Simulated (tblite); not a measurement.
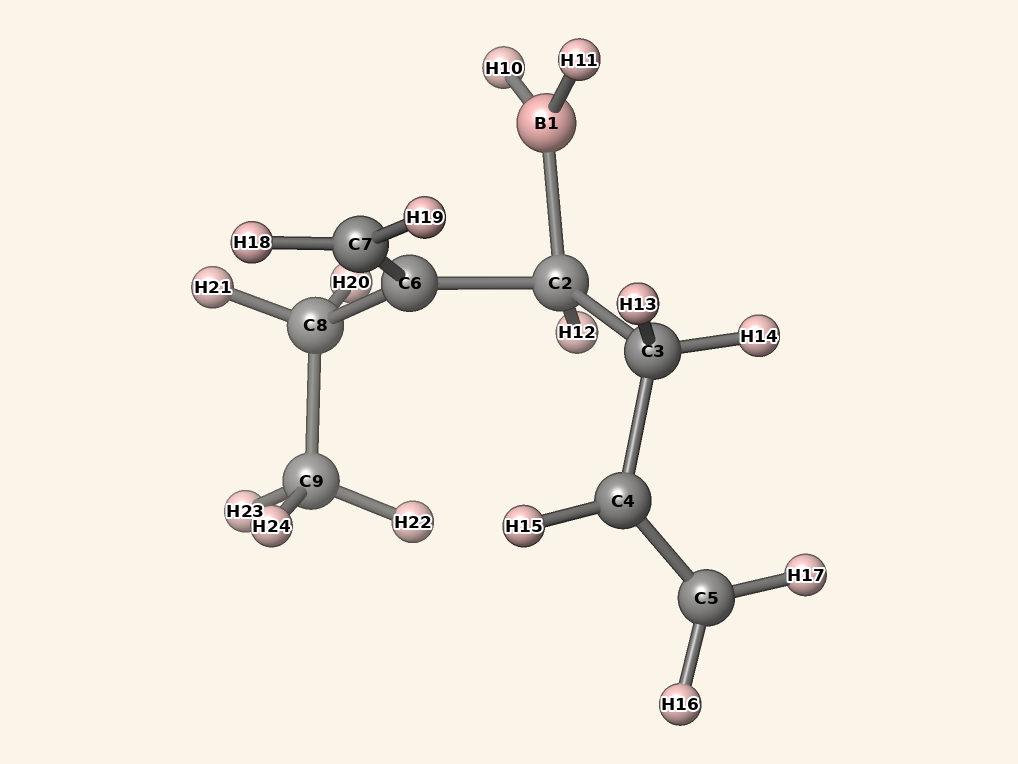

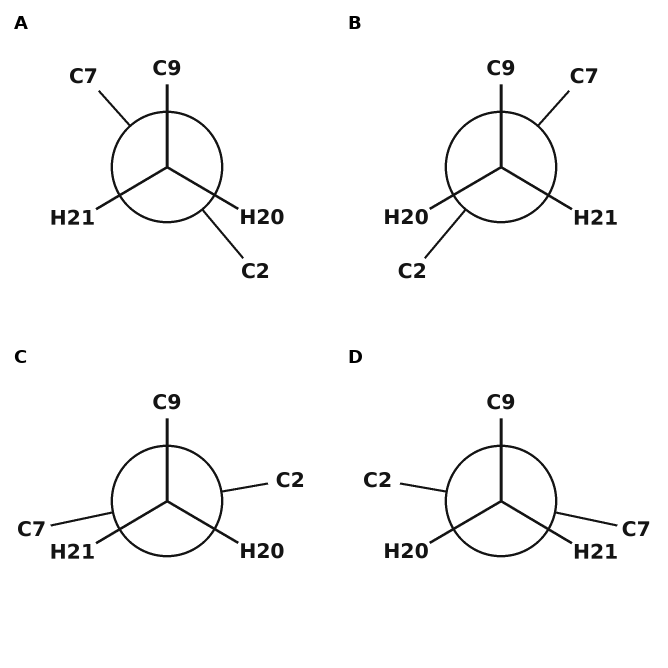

Atoms fade into the background with distance from the viewer. Bonds that would overlap in a projection are set slightly apart. The computed structure is the end point of a GFN2-xTB optimisation. A GFN2-xTB frequency run at this geometry shows a minimum.

Which Newman projection shows the view along C8–C6, with C8 in front?

C. The torsion angle C9–C8–C6–C2 is 80°, about perpendicular.

The GFN2-xTB harmonic vibrations run behind this (24 atoms in its input) took 1.7 s of wall time on one thread of Arm Neoverse N1, with a peak memory of 0.18 GiB. The host was shared with other jobs, which can slow a run.
